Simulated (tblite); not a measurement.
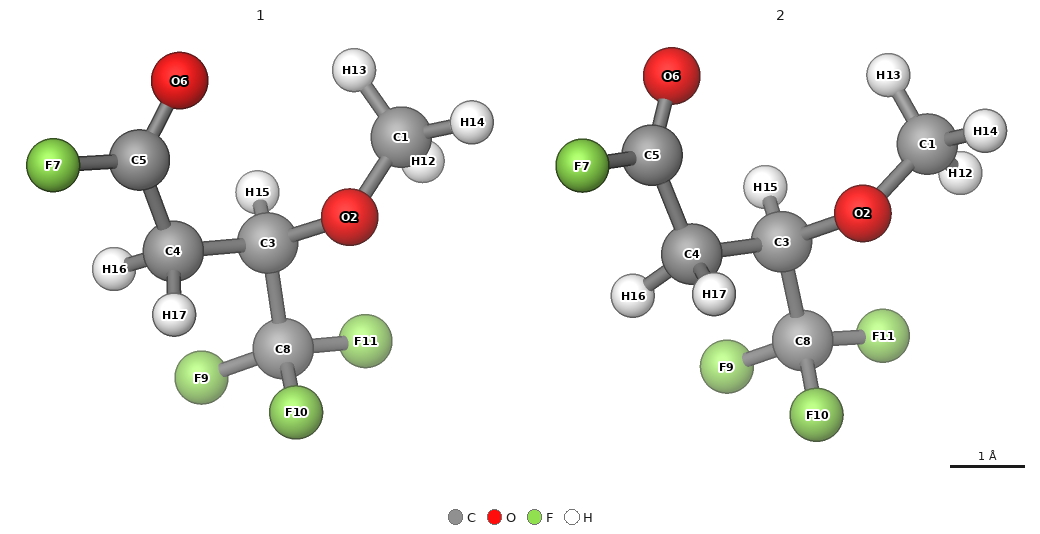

Two geometries of C5H6F4O2, drawn at one scale. One is the start of a relaxation, the other its converged end. Style: ball-and-stick. Shown at a tilt.

All numbers below come from GFN2-xTB geometry optimisation, gas phase in tblite. 

Which of the two is the end point?

Answer. Structure 2 is the relaxed one. After 92 geometry steps the energy has fallen by 64.1 kJ/mol. The largest move after the best rigid fit is that of O6, 0.65 Å. By element the largest moves are O 0.65 Å, H 0.55 Å, F 0.33 Å, C 0.18 Å. Near-neighbour distances that change, for instance: C8–F11 1.373 → 1.336 Å, C8–F10 1.371 → 1.335 Å, O2–C3 1.363 → 1.400 Å, C1–H12 1.126 → 1.093 Å. Bond angles that change, for instance: C3–C8–F11 104.7° → 112.2°, O2–C3–C4 116.2° → 108.7°, O2–C1–H14 112.6° → 105.4°. Groups turn about C3–C4 by about 20°. Cost: 0.66 s on 1 thread of Arm Neoverse V1, on a shared host.
